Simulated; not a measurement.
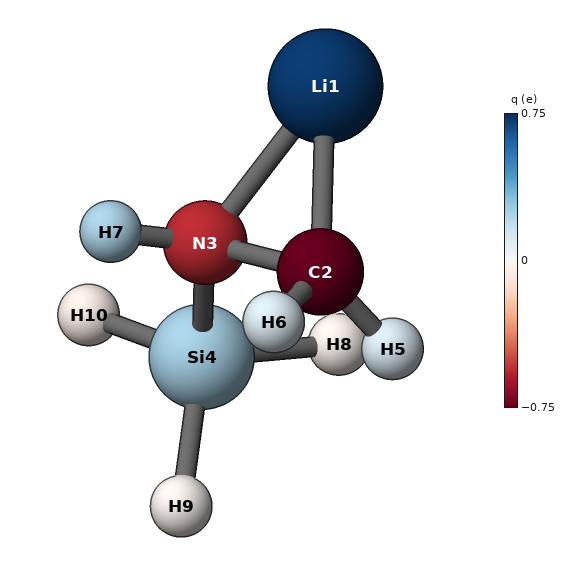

Atoms are coloured by their Mulliken charges. The computed structure is the end point of a PBE0-D4/def2-TZVP optimisation. No frequency run is at hand to confirm it as a minimum. Level of theory: RKS PBE0-D4/def2-TZVP.

Q: Which atom carries the highest charge (most positive or least negative)?

A: Li1 (0.71 e).

Q: And the lowest?

A: C2 (−0.75 e).

List the Mulliken charges.

```
atom  value (e)
 Li1       0.71
  C2      −0.75
  N3      −0.55
 Si4       0.25
  H5       0.11
  H6       0.11
  H7       0.24
  H8      −0.04
  H9      −0.03
 H10      −0.05
```

Mulliken values depend strongly on the basis set and can even reverse the polarity of a bond.

Cost: the PBE0-D4/def2-TZVP run behind this (10 atoms in its input) took 44 s of wall time on 2 threads of Arm Neoverse V2. The host was shared with other jobs. The program was a development build.
